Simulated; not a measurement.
# Atomic motion in the optical modes of W₂CO₂

A single layer of W₂CO₂ with a hexagonal cell, 4.5 Å from its lowest to its highest nuclei; a = 3.113 Å in the plane. Drawn is one of the zone-centre modes. The arrows give direction and relative size of each atom's displacement. Modes computed with PBE by linear response (a plane-wave cutoff of 420 eV and 18 × 18 × 1 k-points).

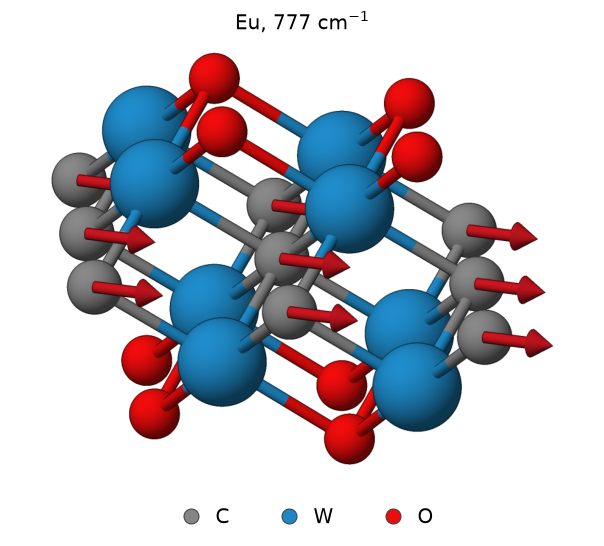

The Eu mode at 777 cm⁻¹ is twofold, so the motion can also point elsewhere; in it C has 97 % of the kinetic energy.

Away from the zone centre this structure has imaginary frequencies with PBE, so it isn't stable at this level.

Cost of the run (DFPT phonons, PBE, W2CO2, 5 atoms, k-mesh 18×18×1, cutoff 420 eV): 1.9 min of wall time on 8 threads of Arm Neoverse V2, shared host.
